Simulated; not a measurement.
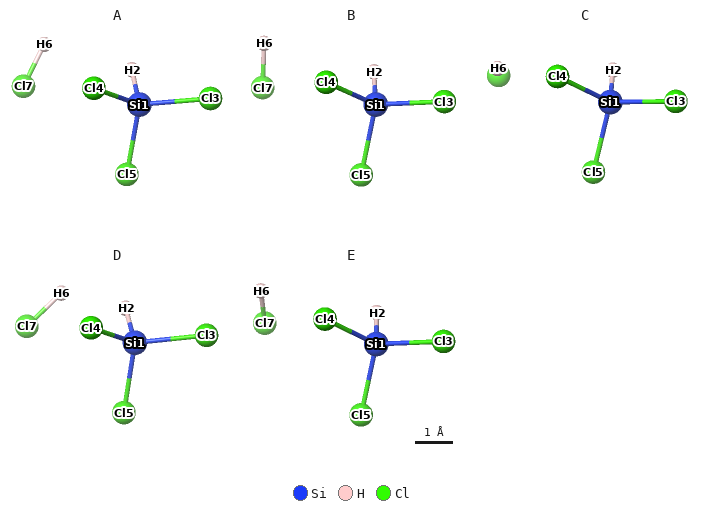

5 geometries from one relaxation of SiH₂Cl₄, in shuffled order. Style: ball-and-stick. Shown at a tilt.

The run was meant to prepare an end point of a later path (reaction) calculation, from a guessed geometry; whether the relaxed structure still is that end point isn't judged here.

Theory: RKS r2SCAN/def2-SVP. (no spin polarisation; force threshold 0.03 eV/Å; at most 50 steps)

Order the frames from highest to lowest energy.

D, A, B, E, C. They are steps 0, 4, 8, 12, 21, at +0.173 eV, +0.074 eV, +0.046 eV, +0.025 eV relative to the last. Over 17 accepted moves (21 points after the start) the energy falls by 0.173 eV. The largest force component goes from 0.79 to 0.024 eV/Å. The line search rejected the trial steps at points 10, 14, 18, 20 of the run, counted from 0. The forces were under the threshold at step 17 (counted from 0), but the run went on from there. The atom that moves furthest after the best rigid fit is H6 (1.30 Å). Largest moves by element: H 1.30 Å, Cl 0.53 Å, Si 0.23 Å. Among the contacts that change: Si1–H2 1.443 → 1.472 Å, Si1–Cl4 2.047 → 2.067 Å, H6–Cl7 1.309 → 1.291 Å, Si1–Cl3 2.053 → 2.049 Å. Among the angles between lasting bonds that change: H2–Si1–Cl3 107.9° → 110.0°. Cost: 77 s on 2 threads of Intel(R) Xeon(R) Platinum 8488C (Sapphire Rapids), on a shared host, peak memory 0.19 GiB.
